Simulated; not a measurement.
## Band-structure calculation, with input and output: ZrSi3O8

ZrSi3O8 (Pmm2, 12 atoms in the cell), computed with DFT, r2SCAN, plane waves, PAW, no spin polarisation.

The structure was built on a prototype by a generator; it need not be a known phase. The geometry comes from this level: r2SCAN.

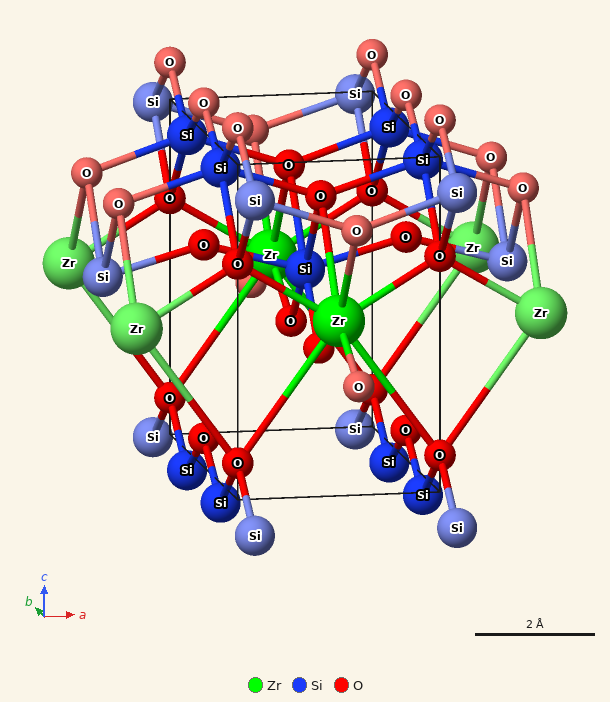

*The input geometry (ball-and-stick view of the cell of the calculation, seen slightly off an axis; neighbours outside the cell are drawn fainter). An atom can appear more than once, as a periodic image.*

### The input
```yaml
crystal:
  lattice:
    - [3.4696375175, 0.0, 0.0]
    - [0.0, 5.8134416595, 0.0]
    - [0.0, 0.0, 5.7456741808]
  atoms:
    - { symbol: Zr, position: [0.5, 0.0, 0.521989651] }
    - { symbol: Si, position: [0.0, 0.747425042, -0.0581038759] }
    - { symbol: O, position: [0.5, 0.7054131462, 0.3837735361] }
    - { symbol: O, position: [0.0, 0.0, 0.1093572752] }
    - { symbol: O, position: [0.0, 0.0, 0.7036022645] }
    - { symbol: O, position: [0.5, 0.7343275979, 0.8430847649] }
    - { symbol: Si, position: [0.5, 0.5, 0.5788836182] }
    - { symbol: Si, position: [0.0, 0.252574958, -0.0581038759] }
    - { symbol: O, position: [0.5, 0.2945868538, 0.3837735361] }
    - { symbol: O, position: [0.0, 0.5, 0.0856804378] }
    - { symbol: O, position: [0.0, 0.5, 0.6629779032] }
    - { symbol: O, position: [0.5, 0.2656724021, 0.8430847649] }
kpoints:
  mp_grid: { grid: [8, 4, 4] }
  band_path:
    path:
      - [0.0, 0.0, 0.0]
      - [0.5, 0.0, 0.0]
      - [0.5, 0.5, 0.0]
      - [0.0, 0.5, 0.0]
      - [0.0, 0.0, 0.5]
      - [0.5, 0.0, 0.5]
      - [0.5, 0.5, 0.5]
      - [0.0, 0.5, 0.5]
    npoints: 1
hamiltonian:
  xc: r2scan
scf:
  occupations: { method: fixed }
  n_extra_bands: 7
output:
  forces: true
  stress: true
  eigenvalues: true
  write_density: true
  write_potential: true
  elf: true
  volumetric_format: npy
```

Machine: 1 × NVIDIA H100 80GB HBM3, 2 threads of AMD EPYC (Zen 3), 144 GiB of memory available, shared host.

### The program's output
```
scf.n_extra_bands = 7 over 36 filled bands (N_el = 72.0): the run solves 43 bands
Engine: dft, x86_64-unknown-linux-gnu
Pseudopotentials: kind: paw
Pseudopotential: Zr, paw, valence charge 12, recommended cutoff 500 eV (meta_gga), Zr.paw
Pseudopotential: Si, paw, valence charge 4, recommended cutoff 500 eV (meta_gga), Si.paw
Pseudopotential: O, paw, valence charge 6, recommended cutoff 500 eV (meta_gga), O.paw
Functional definition: r2SCAN
  parameter k0 = 0.174
  parameter k1 = 0.065
  parameter a1 = 4.9479
  exchange = r2scan_x(k0 = k0, k1 = k1, a1 = a1)
  correlation = r2scan_c
Crystal: 12 atoms, lattice volume = 115.893 Å³
Basis set: ecut = 500 eV, 2997 PW (Γ), exchange–correlation on 108×180×180 points (64 copies of the dense FFT grid, shifted against one another)
Bands: 43, of which v1, the nominal top of the filled ones, is band 36 counted from 1 (35 counted from 0)
Symmetry: 4 space group operations
Space group: Pmm2 (ITA 25), of the structure as read, at distance tolerance 4.9e-5 Å
k-points: 45 of 128 (time reversal used)
Non-local potential: Zr, projectors of the file, l = 0: 3, l = 1: 2, l = 2: 2, l = 3: 2
Non-local potential: Si, projectors of the file, l = 0: 2, l = 1: 2, l = 2: 2
Non-local potential: O, projectors of the file, l = 0: 2, l = 1: 2, l = 2: 1
PAW form: soft (Blöchl's): semilocal exchange-correlation on the pseudo side does not see the compensation charge
PAW frozen core: Zr, regenerated for the run's functional (the file was generated under x = pbe(κ = 0.804, μ = 0.2195149727645171), c = pbe(β = 0.06672455060314922))
PAW frozen core: Si, regenerated for the run's functional (the file was generated under x = pbe(κ = 0.804, μ = 0.2195149727645171), c = pbe(β = 0.06672455060314922))
PAW frozen core: O, regenerated for the run's functional (the file was generated under x = pbe(κ = 0.804, μ = 0.2195149727645171), c = pbe(β = 0.06672455060314922))
PAW one-centre angular grid: Zr, 590 points (default); XC on 160 Gauss nodes
PAW one-centre angular grid: Si, 302 points (default); XC on 160 Gauss nodes
PAW one-centre angular grid: O, 302 points (default); XC on 160 Gauss nodes
Initial density: superposition of atomic densities (neutral atoms: chi_scale 0, normalization atom), corrected by the library's trained network
Initial wavefunctions: pseudopotential atomic-orbital guess
Functional: x = r2scan, c = r2scan; τ floored in thin density (d = 2e-4 eV/Å³)
SCF iter   1: F=—  HF=-10672.332954 eV  |F-HF|=—  |Δ(HF+E_count)|=         —  Δρ=1.26e-2  dr2=2.07e-1  dr2_τ=9.20e-1  ethr=1.77e-3  ⟨swp⟩=4.5  Hψ=7911  notcnv=0  defer=209
preconditioner: auto → Resta (q_TF=auto, 2.520 Å⁻¹)  ε∞=4.1  [insulator: Δε(μ)=4.585 eV  Ē_g=16.330 eV  n_scr=38 (ndim 8)  ℏωp=28.9 eV  f_vac=0.002  ε∞_Penn≈4.1]
SCF iter   2: F=—  HF=-10672.759097 eV  |F-HF|=—  |Δ(HF+E_count)|=   4.26e-1  Δρ=7.21e-3  dr2=4.25e-2  dr2_τ=5.24e-3  ethr=2.88e-4  ⟨swp⟩=2.3  Hψ=3822  notcnv=0  defer=215
SCF iter   3: F=—  HF=-10672.756715 eV  |F-HF|=—  |Δ(HF+E_count)|=   2.38e-3  Δρ=2.54e-3  dr2=6.63e-3  dr2_τ=7.83e-4  ethr=5.91e-5  ⟨swp⟩=2.0  Hψ=3009  notcnv=0  defer=225
SCF iter   4: F=—  HF=-10672.755928 eV  |F-HF|=—  |Δ(HF+E_count)|=   7.87e-4  Δρ=7.33e-4  dr2=4.34e-4  dr2_τ=1.11e-4  ethr=9.21e-6  ⟨swp⟩=2.0  Hψ=3105  notcnv=0  defer=225
SCF iter   5: F=—  HF=-10672.755806 eV  |F-HF|=—  |Δ(HF+E_count)|=   1.22e-4  Δρ=2.22e-4  dr2=4.90e-5  dr2_τ=3.78e-6  ethr=6.03e-7  ⟨swp⟩=2.0  Hψ=3253  notcnv=0  defer=218
SCF iter   6: F=—  HF=-10672.755893 eV  |F-HF|=—  |Δ(HF+E_count)|=   8.67e-5  Δρ=6.30e-5  dr2=3.81e-6  dr2_τ=4.76e-7  ethr=6.80e-8  ⟨swp⟩=2.0  Hψ=3008  notcnv=0  defer=159
SCF iter   7: F=—  HF=-10672.755893 eV  |F-HF|=—  |Δ(HF+E_count)|=   4.66e-8  Δρ=2.86e-5  dr2=7.78e-7  dr2_τ=1.19e-7  ethr=5.29e-9  ⟨swp⟩=2.0  Hψ=3244  notcnv=0  defer=159
SCF iter   8: F=-10672.755893 eV  HF=-10672.755893 eV  |F-HF|=1.41e-8  |Δ(HF+E_count)|=   8.17e-8  Δρ=7.02e-6  dr2=5.07e-8  dr2_τ=5.58e-9  ethr=1.39e-10  ⟨swp⟩=15.9  Hψ=17651  notcnv=0
SCF 1 converged in 8 iterations: F = -10672.755893 eV  dr2 = 5.07e-8
  greatest PAW one-centre occupation: 0.991 electrons in one spin orbital (limit 2), on the Zr atom at site 0 (counted from 0), in its partial waves of l = 1
```

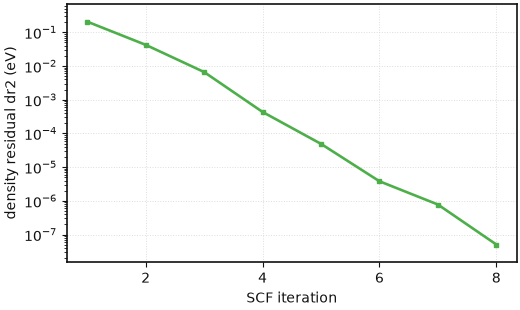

*Convergence of the self-consistent field: density residual dr2 against the SCF iteration.*

The residual falls at every step.

```
NSCF: frozen V_eff on 8 k-points
SCF converged after 8 iterations
Free energy (F): -10672.755893 eV
Harris-Foulkes:  -10672.755893 eV  (|F-HF|=1.41e-8)
Internal energy: -10672.755893 eV  (E = F + TS)
E sigma→0 (E₀):  -10672.755893 eV
Fermi energy:    8.276333 eV
--- Per-component energies (eV) ---
  E_band       = -138.677236
  E_kinetic    = 1909.980115
  E_local      = -3585.314360  (includes V_loc(G=0)·N_el)
  E_nonlocal   = 517.506189
  E_hartree    = 1278.036596
  E_xc         = -908.154626
  E_vxc        = -1223.697261  (∫ρ·V_xc dr)
  E_paw        = -5812.222333  (= ΣΔE_a)
  E_vpaw       = -388.013381  (= ΣTr[D̂ρ^β])
  E_aug_tail   = 0.008421  (compensation charges beyond the density's cutoff)
  E_vtau       = 74.774511  (kinetic-family band-sum trace: ∫τ·v_τ [+ j·A + Jᵃ·Aᵃ] dr)
  E_ewald      = -4071.946327
  E_core_change = -0.649568  (= ΣΔE_core)
  E_smearing   = -0.000000  (= −TS)
  E_closure    = -0.000000  (closes the sum)
  Σ components = -10672.755893   (vs F -10672.755893, Δ=0.00e0)
--- Forces (eV/Å), atoms counted from 1 ---
  atom   1  Zr     0.00000000     0.00000000     0.00030653
  atom   2  Si     0.00000000    -0.00112935    -0.00041099
  atom   3  O      0.00000000     0.00121600     0.00198378
  atom   4  O      0.00000000     0.00000000     0.00082666
  atom   5  O      0.00000000     0.00000000    -0.00014539
  atom   6  O      0.00000000     0.00133626    -0.00173745
  atom   7  Si     0.00000000     0.00000000    -0.00138015
  atom   8  Si    -0.00000000     0.00112935    -0.00041099
  atom   9  O      0.00000000    -0.00121600     0.00198378
  atom  10  O      0.00000000     0.00000000     0.00056175
  atom  11  O      0.00000000     0.00000000     0.00037043
  atom  12  O      0.00000000    -0.00133626    -0.00173745
  max |Σ_I F_I| component: 2.10e-4 eV/Å
--- Stress (GPa, compression-positive) ---
       -0.000338       0.000000       0.000000
        0.000000      -0.002851       0.000000
        0.000000       0.000000       0.003841
  P = ⅓ Tr σ = 0.0002 GPa (0.002 kbar)
--- Band table (eV; the first three rows and the last of 45) ---
  k-point 0: bands = ["-40.3597", "-18.4948", "-18.1896", "-17.8136", "-13.4706", "-11.5896", "-11.3555", "-10.6461", "-10.3155", "-9.9792", "-9.7905", "-8.4993", "0.4174", "0.5747", "1.4635", "1.9742", "2.4522", "2.5403", "2.8636", "2.9254", "3.3948", "3.7368", "4.6716", "4.7051", "5.3491", "5.3887", "5.8167", "6.2557", "6.3029", "6.6345", "6.7454", "7.0558", "7.4934", "7.7482", "7.9748", "8.1789", "12.7090", "13.5898", "14.4743", "14.8366", "15.1835", "15.8964", "16.6505"]
  k-point 1: bands = ["-40.3597", "-18.4943", "-18.1945", "-17.8135", "-13.4176", "-11.5763", "-11.3600", "-10.8665", "-10.2779", "-9.9297", "-9.7255", "-8.5005", "0.5173", "0.5815", "1.5207", "1.9801", "2.4573", "2.5240", "2.8671", "3.1977", "3.3717", "3.6409", "4.4983", "4.7544", "5.3219", "5.3651", "5.8127", "6.2682", "6.3590", "6.4007", "6.7249", "6.9872", "7.4942", "7.5926", "7.7981", "8.1481", "12.9660", "13.9371", "14.5112", "15.0265", "15.1785", "15.9784", "16.5278"]
  k-point 2: bands = ["-40.3597", "-18.4937", "-18.1994", "-17.8135", "-13.3604", "-11.5822", "-11.3645", "-10.9867", "-10.3265", "-9.8978", "-9.6422", "-8.5017", "0.5883", "0.6246", "1.5786", "1.9865", "2.4623", "2.6328", "2.8131", "3.2837", "3.3501", "3.6936", "4.3110", "4.7912", "5.3952", "5.4650", "5.5650", "6.1846", "6.2737", "6.4750", "6.7045", "6.8637", "7.2392", "7.4956", "7.8513", "8.1162", "13.1636", "14.3477", "14.5477", "15.2231", "15.4501", "15.6242", "16.4099"]
  k-point 44: bands = ["-40.3297", "-18.5970", "-18.4806", "-17.9755", "-11.5978", "-11.4976", "-11.4751", "-11.1792", "-10.3164", "-9.9657", "-9.5232", "-9.3421", "-0.5218", "-0.3600", "-0.2263", "2.7919", "2.7943", "3.1234", "3.2006", "3.2716", "3.5547", "3.7511", "4.1075", "4.5873", "5.2765", "5.5018", "5.9436", "6.0227", "6.1569", "6.3559", "6.4278", "7.0823", "7.2323", "7.6449", "7.9910", "8.1765", "13.8246", "14.0941", "14.1932", "16.1131", "17.7383", "17.8744", "17.9228"]
```

### File rho_z.tsv
```
# z_ang	rho[e/angstrom^3]
# format = dft-planar-average/11
# lattice	3.469637517	0.000000000	0.000000000
# lattice	0.000000000	5.813441659	0.000000000
# lattice	0.000000000	0.000000000	5.745674181
# sites	12
# site	40	1.734818759	0.000000000	2.999182460
# site	14	0.000000000	4.345111877	-0.333845940
# site	8	1.734818759	4.100878171	2.205037698
# site	8	0.000000000	0.000000000	0.628331273
# site	8	0.000000000	0.000000000	4.042669365
# site	8	1.734818759	4.268970649	4.844090366
# site	14	1.734818759	2.906720830	3.326076659
# site	14	0.000000000	1.468329783	-0.333845940
# site	8	1.734818759	1.712563488	2.205037698
# site	8	0.000000000	2.906720830	0.492291879
# site	8	0.000000000	2.906720830	3.809255021
# site	8	1.734818759	1.544471010	4.844090366
0.000000	4.286149e-1
0.127682	5.187569e-1
0.255363	6.256952e-1
0.383045	7.118812e-1
0.510727	7.468725e-1
0.638408	7.174423e-1
0.766090	6.259238e-1
0.893772	4.925743e-1
1.021453	3.554250e-1
1.149135	2.505639e-1
1.276816	1.919734e-1
1.404498	1.771973e-1
1.532180	2.038474e-1
1.659861	2.772194e-1
1.787543	4.003739e-1
1.915225	5.524119e-1
2.042906	6.933833e-1
2.170588	7.916866e-1
2.298270	8.366668e-1
2.425951	8.323061e-1
2.553633	7.908062e-1
2.681315	7.314572e-1
2.808996	6.748807e-1
2.936678	6.348242e-1
3.064360	6.171293e-1
3.192041	6.225016e-1
3.319723	6.466356e-1
3.447405	6.851118e-1
3.575086	7.344692e-1
3.702768	7.866925e-1
3.830449	8.272571e-1
3.958131	8.397707e-1
4.085813	8.171882e-1
4.213494	7.742227e-1
4.341176	7.481178e-1
4.468858	7.665664e-1
4.596539	8.178227e-1
4.724221	8.632541e-1
4.851903	8.664914e-1
4.979584	8.095024e-1
5.107266	6.973340e-1
5.234948	5.611857e-1
5.362629	4.466642e-1
5.490311	3.851022e-1
5.617993	3.809400e-1
```

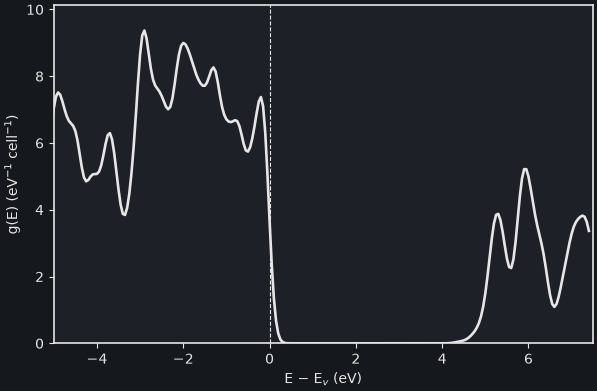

*Density of states (the curve is built from the levels of the k mesh with Gaussians 0.3 eV wide, which also blur the band edges), with energies from the valence-band top.*

There is a gap of 4.43 eV on the k-point mesh. Small ripples come from the finite k-point mesh.

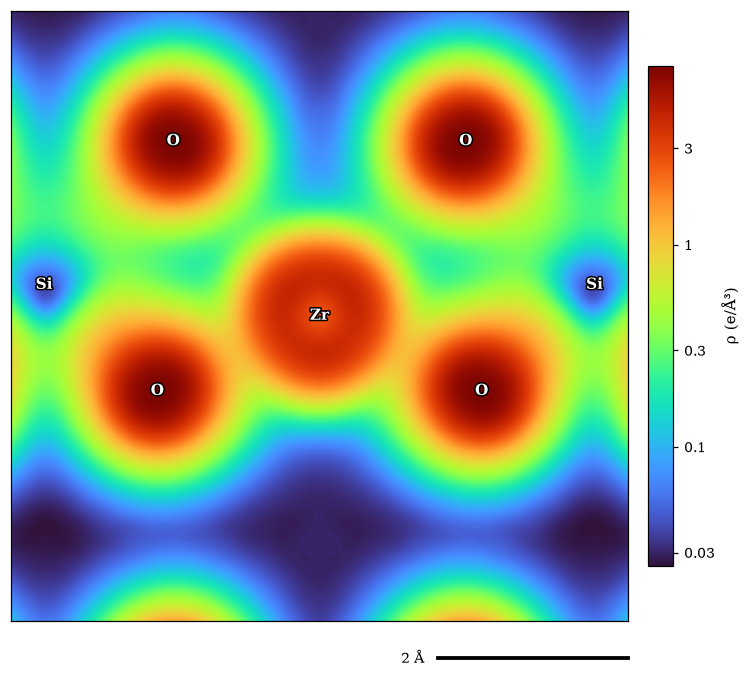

*Valence charge density (pseudo) on the (100) plane of the conventional cell.*

Atoms in the plane: Zr, O and Si. Si–O (1.64 Å): ρ at the midpoint is about 1.2 e/Å³. Zr–O (1.89 Å): ρ is about 1.1 e/Å³ halfway. Away from the nuclei the density in this plane falls to 0.03 e/Å³ at its lowest. Core electrons are frozen (PAW), so the fields are smoothed inside the atomic spheres.

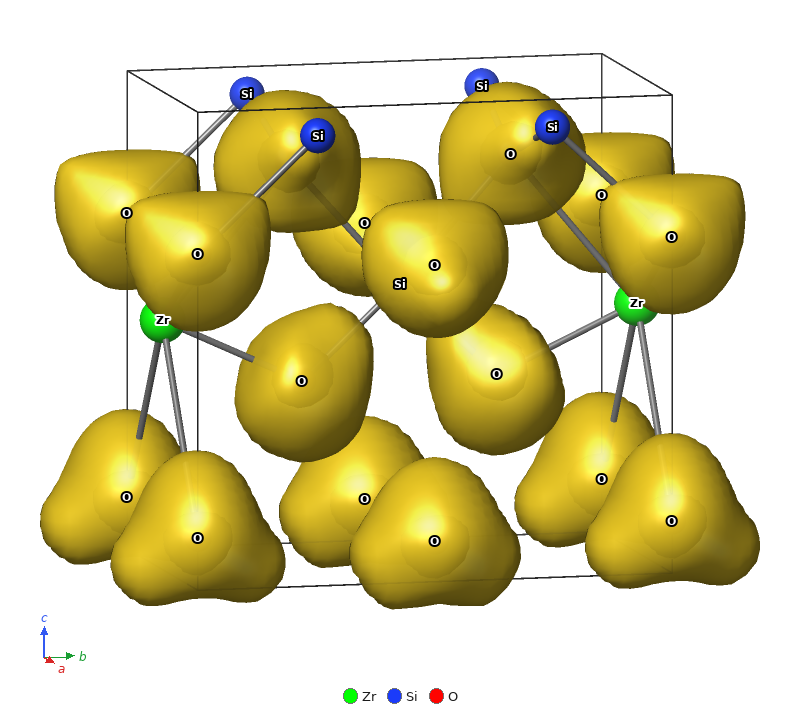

*Isosurface of the ELF at 0.7 (yellow), seen slightly off an axis. Core shells and regions of very low density are left out. Sticks mark near contacts. The outline is the cell set on symmetry axes.*

Values along the shortest contacts: Si–O (1.64 Å): the ELF peaks at about 0.85 between the atoms, which marks a polar covalent bond. Zr–O (1.89 Å): the ELF peaks at about 0.80 in the valence shell of O, 0.5 Å from its nucleus, and drops to about 0.30 between the two atoms.

### Results in brief

```tsv
quantity	value
outcome	converged
space group (tolerance 0.01 Å)	Pmm2 (25)
electrons treated	72
free energy	−10672.7559 eV
Fermi energy	8.276 eV
gap on the k-point mesh	4.43 eV
pressure	0.00 GPa
largest force (length of the vector)	0.002 eV/Å
wall time	5.5 s (CPU time 8.6 s)
peak memory	1.5 GiB
```
